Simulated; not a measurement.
# Neighbours in Sc, shell by shell

Sc in the cubic space group Im3̄m, a = 3.628 Å. The picture shows the structure after relaxing cell and atoms with PBEsol.

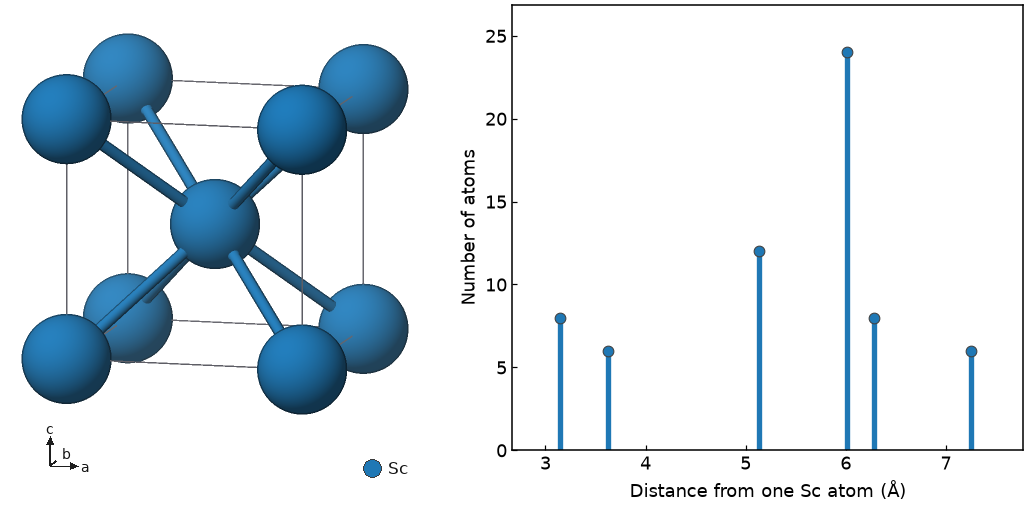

Counting outward from one Sc, the atoms come in shells: 8 Sc at 3.14 Å, 6 Sc at 3.63 Å, 12 Sc at 5.13 Å and 24 Sc at 6.02 Å. Eight nearest neighbours with six more only 15 % farther out mark a body-centred cubic lattice. A pair distribution function has its peaks at these distances, each broadened by the atoms' motion.

```
distance (Å)  element  atoms
       3.142       Sc      8
       3.628       Sc      6
       5.130       Sc     12
       6.016       Sc     24
       6.283       Sc      8
       7.255       Sc      6
```

The structure was constructed for the calculation and doesn't come from an experiment.

Measured cost: 1.4 s on 8 threads of Arm Neoverse V2, shared host (cell relaxation, PBEsol, Sc, 1 atom, k-mesh 16×16×16, cutoff 420 eV).
